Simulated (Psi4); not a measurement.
**Geometry relaxation of NH3O (part 1 of 4)**

- system: NH3O (hydroxylamine)
- method: HF/6-31G*, RHF (Psi4 1.11)

The geometry comes from this level: PBE0-D4/def2-TZVP.

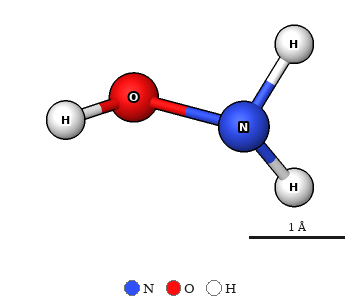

*The structure as given in the input (ball-and-stick view, seen at an oblique angle).*

### The input (job.py)
```python
import psi4

psi4.set_memory(1600000000)
psi4.set_num_threads(1)
psi4.set_output_file('output.dat', False)

with open('h3no.xyz') as f:
    atoms = ''.join(f.readlines()[2:])
m = psi4.geometry('0 1\n' + atoms + 'symmetry c1')

psi4.set_options(dict(reference='rhf', geom_maxiter=60))

E = psi4.optimize("hf/6-31G*")
print(f'total energy {E:.8f} hartree = {E * 27.211386:.5f} eV')
print(m.to_string(dtype='xyz', units='Angstrom'))
```

### File h3no.xyz
```
5
H3NO
N     -0.165120    -0.361290    -0.321170
O      0.364460     0.666040     0.508060
H     -0.162690    -1.190020     0.266770
H     -1.141650    -0.109840    -0.446210
H      1.105010     0.995100    -0.007440
```

Launched with:
```bash
python job.py
```

### The program's output
```
Psi4 1.11 release

gradient() will perform analytic gradient computation.

   => Loading Basis Set <=

    Name: 6-31G*
    Role: ORBITAL
    Keyword: BASIS

         ---------------------------------------------------------
                                   SCF
                              RHF Reference
                        1 Threads,   1525 MiB Core
         ---------------------------------------------------------

  ==> Geometry <==

    Molecular point group: c1
    Full point group: C1

    Geometry (in Angstrom), charge = 0, multiplicity = 1:

       Center              X                  Y                   Z               Mass
    ------------   -----------------  -----------------  -----------------  -----------------
         N           -0.265552532822    -0.521396093844    -0.425364857342    14.003074004430
         O            0.264027467178     0.505933906156     0.403865142658    15.994914619570
         H           -0.263122532822    -1.350126093844     0.162575142658     1.007825032230
         H           -1.242082532822    -0.269946093844    -0.550404857342     1.007825032230
         H            1.004577467178     0.834993906156    -0.111634857342     1.007825032230

  Running in c1 symmetry.

  Rotational constants: A =      6.47625  B =      0.86813  C =      0.86585 [cm^-1]
  Rotational constants: A = 194152.95353  B =  26025.83547  C =  25957.46176 [MHz]
  Nuclear repulsion =   39.593666393662183

  Charge       = 0
  Multiplicity = 1
  Electrons    = 18
  Nalpha       = 9
  Nbeta        = 9

  ==> Algorithm <==

  SCF Algorithm Type is DF.
  DIIS enabled.
  MOM disabled.
  Fractional occupation disabled.
  Guess Type is SAD.
  Energy threshold   = 1.00e-08
  Density threshold  = 1.00e-08
  Integral threshold = 1.00e-12

  ==> Primary Basis <==

  Basis Set: 6-31G*
    Blend: 6-31G*
    Number of shells: 18
    Number of basis functions: 36
    Number of Cartesian functions: 36
    Spherical Harmonics?: false
    Max angular momentum: 2

   => Loading Basis Set <=

    Name: (6-31G* AUX)
    Role: JKFIT
    Keyword: DF_BASIS_SCF

  ==> Integral Setup <==

  DFHelper Memory: AOs need 0.003 GiB; user supplied 1.118 GiB.
  SCF_SUBTYPE=INCORE selected. In-core MEM_DF algorithm will be used.
  Using in-core AOs.

  ==> MemDFJK: Density-Fitted J/K Matrices <==

    J tasked:                   Yes
    K tasked:                   Yes
    wK tasked:                   No
    Memory [MiB]:              1144
    Algorithm:                 Core
    Schwarz Cutoff:           1E-12
    Mask sparsity (%):       0.0000
    Fitting Condition:        1E-10

   => Auxiliary Basis Set <=

  Basis Set: (6-31G* AUX)
    Blend: CC-PVDZ-JKFIT
    Number of shells: 75
    Number of basis functions: 237
    Number of Cartesian functions: 237
    Spherical Harmonics?: false
    Max angular momentum: 3

  Minimum eigenvalue in the overlap matrix is 1.0251088616E-02.
  Reciprocal condition number of the overlap matrix is 1.8153774189E-03.
    Using symmetric orthogonalization.

  ==> Pre-Iterations <==

  SCF Guess: Superposition of Atomic Densities via on-the-fly atomic UHF (no occupation information).

   -------------------------
    Irrep   Nso     Nmo
   -------------------------
     A         36      36
   -------------------------
    Total      36      36
   -------------------------

  ==> Iterations <==

                           Total Energy        Delta E     RMS |[F,P]|

   @DF-RHF iter SAD:  -130.31561481451288   -1.30316e+02   0.00000e+00
   @DF-RHF iter   1:  -130.92378540282169   -6.08171e-01   9.06810e-03 ADIIS/DIIS
   @DF-RHF iter   2:  -130.97070705754069   -4.69217e-02   3.81587e-03 ADIIS/DIIS
   @DF-RHF iter   3:  -130.97730566533028   -6.59861e-03   8.80345e-04 ADIIS/DIIS
   @DF-RHF iter   4:  -130.97785975079222   -5.54085e-04   2.52628e-04 ADIIS/DIIS
   @DF-RHF iter   5:  -130.97790332460289   -4.35738e-05   8.12698e-05 DIIS
   @DF-RHF iter   6:  -130.97790781091103   -4.48631e-06   1.53102e-05 DIIS
   @DF-RHF iter   7:  -130.97790814675045   -3.35839e-07   2.81754e-06 DIIS
   @DF-RHF iter   8:  -130.97790815994745   -1.31970e-08   6.92275e-07 DIIS
   @DF-RHF iter   9:  -130.97790816096688   -1.01943e-09   1.57873e-07 DIIS
   @DF-RHF iter  10:  -130.97790816102591   -5.90319e-11   3.79623e-08 DIIS
   @DF-RHF iter  11:  -130.97790816102923   -3.32534e-12   7.82933e-09 DIIS
  Energy and wave function converged.

  ==> Post-Iterations <==

    Orbital Energies [Eh]
    ---------------------

    Doubly Occupied:

       1A    -20.586460     2A    -15.605121     3A     -1.394870
       4A     -1.074911     5A     -0.687020     6A     -0.671644
       7A     -0.615351     8A     -0.474741     9A     -0.420140

    Virtual:

      10A      0.229686    11A      0.245392    12A      0.308408
      13A      0.379897    14A      0.889360    15A      0.937893
      16A      0.962321    17A      1.086153    18A      1.105050
      19A      1.177507    20A      1.220281    21A      1.224628
      22A      1.327317    23A      1.474506    24A      1.584689
      25A      1.758290    26A      1.777712    27A      2.043425
      28A      2.225065    29A      2.496157    30A      2.651388
      31A      2.665236    32A      2.770529    33A      2.803236
      34A      3.148238    35A      3.982733    36A      4.164942

    Final Occupation by Irrep:
              A
    DOCC [     9 ]
    NA   [     9 ]
    NB   [     9 ]

  @DF-RHF Final Energy:  -130.97790816102923

   => Energetics <=

    Nuclear Repulsion Energy =             39.5936663936621827
    One-Electron Energy =                -258.0826356432856983
    Two-Electron Energy =                  87.5110610885942748
    Total Energy =                       -130.9779081610292337

Computation Completed

Properties will be evaluated at   0.000000,   0.000000,   0.000000 [a0]

Properties computed using the SCF density matrix

 Multipole Moments:

 ------------------------------------------------------------------------------------
     Multipole            Electronic (a.u.)      Nuclear  (a.u.)        Total (a.u.)
 ------------------------------------------------------------------------------------

 L = 1.  Multiply by 2.5417464519 to convert [e a0] to [Debye]
 Dipole X            :          0.3328745           -0.4672831           -0.1344087
 Dipole Y            :          0.5200985           -0.7320415           -0.2119430
 Dipole Z            :          0.3304840           -0.4650567           -0.1345728
 Magnitude           :                                                    0.2847724

 ------------------------------------------------------------------------------------

	total time  =          1 seconds =       0.02 minutes

         ------------------------------------------------------------
                                   SCF GRAD
         ------------------------------------------------------------

  ==> Geometry <==

    Molecular point group: c1
    Full point group: C1

    Geometry (in Angstrom), charge = 0, multiplicity = 1:

       Center              X                  Y                   Z               Mass
    ------------   -----------------  -----------------  -----------------  -----------------
         N           -0.265552532822    -0.521396093844    -0.425364857342    14.003074004430
         O            0.264027467178     0.505933906156     0.403865142658    15.994914619570
         H           -0.263122532822    -1.350126093844     0.162575142658     1.007825032230
         H           -1.242082532822    -0.269946093844    -0.550404857342     1.007825032230
         H            1.004577467178     0.834993906156    -0.111634857342     1.007825032230

  Nuclear repulsion =   39.593666393662183

  ==> Basis Set <==

  Basis Set: 6-31G*
    Blend: 6-31G*
    Number of shells: 18
    Number of basis functions: 36
    Number of Cartesian functions: 36
    Spherical Harmonics?: false
    Max angular momentum: 2

  ==> DFJKGrad: Density-Fitted SCF Gradients <==

    Gradient:                    1
    J tasked:                  Yes
    K tasked:                  Yes
    wK tasked:                  No
    Integrals threads:           1
    Memory [MiB]:             1144
    Schwarz Cutoff:          1E-12
    Fitting Condition:       1E-10

   => Auxiliary Basis Set <=

  Basis Set: (6-31G* AUX)
    Blend: CC-PVDZ-JKFIT
    Number of shells: 75
    Number of basis functions: 237
    Number of Cartesian functions: 237
    Spherical Harmonics?: false
    Max angular momentum: 3

  -Total Gradient:
     Atom            X                  Y                   Z
    ------   -----------------  -----------------  -----------------
       1        0.008303231075    -0.000401088849    -0.012017912182
       2       -0.006947522808     0.004862890537     0.016842911365
       3       -0.000575357447    -0.010636527039     0.006459057441
       4       -0.012133989177     0.002093711823    -0.001948090175
       5        0.011353638357     0.004081013527    -0.009335966448

	total time  =          0 seconds =       0.00 minutes

    			-----------------------------------------

    			 OPTKING 3.0: for geometry optimizations

    			        with contributions from

    			-----------------------------------------

	                            ===> Fragment 1 <==

	 Z (Atomic Numbers)          Masses                          Geom
	       7.000000            14.003074         -0.50182156 -0.98529582 -0.80382308
	       8.000000            15.994915          0.49893960  0.95607652  0.76319451
	       1.000000             1.007825         -0.49722952 -2.55136855  0.30722249
	       1.000000             1.007825         -2.34719581 -0.51012419 -1.04011444
	       1.000000             1.007825          1.89837628  1.57790980 -0.21095931

	 - Coordinate -           - BOHR/RAD -       - ANG/DEG -
	 R(1,2)           =         2.688121           1.422492
	 R(1,3)           =         1.920163           1.016107
	 R(1,4)           =         1.920163           1.016107
	 R(2,5)           =         1.814959           0.960435
	 B(1,2,5)         =         1.794261         102.803595
	 B(2,1,3)         =         1.824337         104.526803
	 B(2,1,4)         =         1.824309         104.525194
	 B(3,1,4)         =         1.849732         105.981819
	 D(3,1,2,5)       =         2.170245         124.345865
	 D(4,1,2,5)       =        -2.172858        -124.495577

	        --- Internal Coordinate Step in ANG or DEG, aJ/ANG or AJ/DEG ---
	-------------------------------------------------------------------------------
	           Coordinate      Previous         Force          Change          New
	           ----------      --------        ------          ------        ------
	               R(1,2)       1.42249       -0.10278       -0.01563       1.40686
	               R(1,3)       1.01611       -0.10225       -0.01456       1.00155
	               R(1,4)       1.01611       -0.10232       -0.01456       1.00154
	               R(2,5)       0.96043       -0.12493       -0.01445       0.94599
	             B(1,2,5)     102.80360        0.00023        1.07489     103.87849
	             B(2,1,3)     104.52680       -0.00013       -0.66029     103.86651
	             B(2,1,4)     104.52519       -0.00014       -0.66626     103.85893
	             B(3,1,4)     105.98182        0.00006        0.16132     106.14313
	           D(3,1,2,5)     124.34587        0.00002        0.30139     124.64725
	           D(4,1,2,5)    -124.49558       -0.00002       -0.01017    -124.50574
	-------------------------------------------------------------------------------

	                                 ==> Convergence Check <==

	Measures of convergence in internal coordinates in au.

	Criteria marked as inactive (o), active & met (*), and active & unmet ( ).

	----------------------------------------------------------------------------------------------~
	   Step    Total Energy     Delta E     Max Force     RMS Force      Max Disp      RMS Disp   ~
	----------------------------------------------------------------------------------------------~
	  Convergence Criteria     1.00e-06 *    3.00e-04 *             o    1.20e-03 *             o~
	----------------------------------------------------------------------------------------------~
	     1    -130.97790816   -1.31e+02      1.52e-02      8.43e-03 o    2.95e-02      1.95e-02 o  ~
	----------------------------------------------------------------------------------------------

Next Geometry in Ang
	Fragment 1 (Ang)

	    N  -0.2655959470  -0.5233083256  -0.4274066068
	    O   0.2602674417   0.4929586455   0.3910896447
	    H  -0.2618151131  -1.3326765306   0.1625203424
	    H  -1.2268596210  -0.2662525755  -0.5413383730
	    H   0.9918505754   0.8287383171  -0.1058292940

    Structure for next step:
    Molecular point group: c1
    Full point group: C1

    Geometry (in Angstrom), charge = 0, multiplicity = 1:

    N           -0.263872340257    -0.516666847710    -0.420804822682
    O            0.261991048393     0.499600123406     0.397691428828
    H           -0.260091506403    -1.326035052669     0.169122126532
    H           -1.225136014314    -0.259611097579    -0.534736588852
    H            0.993574182150     0.835379794980    -0.099227509858

gradient() will perform analytic gradient computation.

  ==> Geometry <==

    Molecular point group: c1
    Full point group: C1

    Geometry (in Angstrom), charge = 0, multiplicity = 1:

       Center              X                  Y                   Z               Mass
    ------------   -----------------  -----------------  -----------------  -----------------
         N           -0.263872340257    -0.516666847710    -0.420804822682    14.003074004430
         O            0.261991048393     0.499600123406     0.397691428828    15.994914619570
         H           -0.260091506403    -1.326035052669     0.169122126532     1.007825032230
         H           -1.225136014314    -0.259611097579    -0.534736588852     1.007825032230
         H            0.993574182150     0.835379794980    -0.099227509858     1.007825032230

  Running in c1 symmetry.

  Rotational constants: A =      6.66359  B =      0.88880  C =      0.88627 [cm^-1]
  Rotational constants: A = 199769.35707  B =  26645.62134  C =  26569.59580 [MHz]
  Nuclear repulsion =   40.091279672052693

  Charge       = 0
  Multiplicity = 1
  Electrons    = 18
  Nalpha       = 9
  Nbeta        = 9

  ==> Algorithm <==

  SCF Algorithm Type is DF.
  DIIS enabled.
  MOM disabled.
  Fractional occupation disabled.
  Guess Type is READ.
  Energy threshold   = 1.00e-08
  Density threshold  = 1.00e-08
  Integral threshold = 1.00e-12

   => Loading Basis Set <=

    Name: 6-31G*
    Role: ORBITAL
    Keyword: BASIS

  Reading orbitals from file scr/output.180.npy, no projection.

   => Auxiliary Basis Set <=

  Basis Set: (6-31G* AUX)
    Blend: CC-PVDZ-JKFIT
    Number of shells: 75
    Number of basis functions: 237
    Number of Cartesian functions: 237
    Spherical Harmonics?: false
    Max angular momentum: 3

  Minimum eigenvalue in the overlap matrix is 9.7920293894E-03.
  Reciprocal condition number of the overlap matrix is 1.7142636195E-03.
    Using symmetric orthogonalization.

  ==> Pre-Iterations <==

  SCF Guess: Orbitals guess was supplied from a previous computation.

   -------------------------------------------------------
    Irrep   Nso     Nmo     Nalpha   Nbeta   Ndocc  Nsocc
   -------------------------------------------------------
     A         36      36       9       9       9       0
   -------------------------------------------------------
    Total      36      36       9       9       9       0
   -------------------------------------------------------

  ==> Iterations <==

                           Total Energy        Delta E     RMS |[F,P]|

   @DF-RHF iter   0:  -131.00622973486492   -1.31006e+02   1.28583e-03
   @DF-RHF iter   1:  -130.97859975279363    2.76300e-02   2.15003e-04 ADIIS/DIIS
   @DF-RHF iter   2:  -130.97863084915406   -3.10964e-05   9.44170e-05 DIIS
   @DF-RHF iter   3:  -130.97863645474189   -5.60559e-06   3.46732e-05 DIIS
   @DF-RHF iter   4:  -130.97863781375216   -1.35901e-06   9.46787e-06 DIIS
   @DF-RHF iter   5:  -130.97863798323183   -1.69480e-07   2.95784e-06 DIIS
   @DF-RHF iter   6:  -130.97863799754970   -1.43179e-08   1.06158e-06 DIIS
   @DF-RHF iter   7:  -130.97863799926225   -1.71255e-09   2.92073e-07 DIIS
   @DF-RHF iter   8:  -130.97863799944125   -1.79000e-10   6.50222e-08 DIIS
   @DF-RHF iter   9:  -130.97863799945000   -8.75389e-12   1.22199e-08 DIIS
   @DF-RHF iter  10:  -130.97863799945017   -1.70530e-13   2.00891e-09 DIIS
  Energy and wave function converged.

  ==> Post-Iterations <==

    Final Occupation by Irrep:
              A
    DOCC [     9 ]
    NA   [     9 ]
    NB   [     9 ]

  @DF-RHF Final Energy:  -130.97863799945017

   => Energetics <=

    Nuclear Repulsion Energy =             40.0912796720526927
    One-Electron Energy =                -259.0257051998477777
    Two-Electron Energy =                  87.9557875283449135
    Total Energy =                       -130.9786379994501999

Computation Completed

Properties will be evaluated at   0.000000,   0.000000,   0.000000 [a0]

Properties computed using the SCF density matrix

 Multipole Moments:
```

Run time: the Psi4 run behind this (5 atoms in its input) took 6.9 s of wall time on one thread of Intel Xeon Platinum 8259CL (Skylake/Cascade Lake). The host was shared with other jobs, which can slow a run.
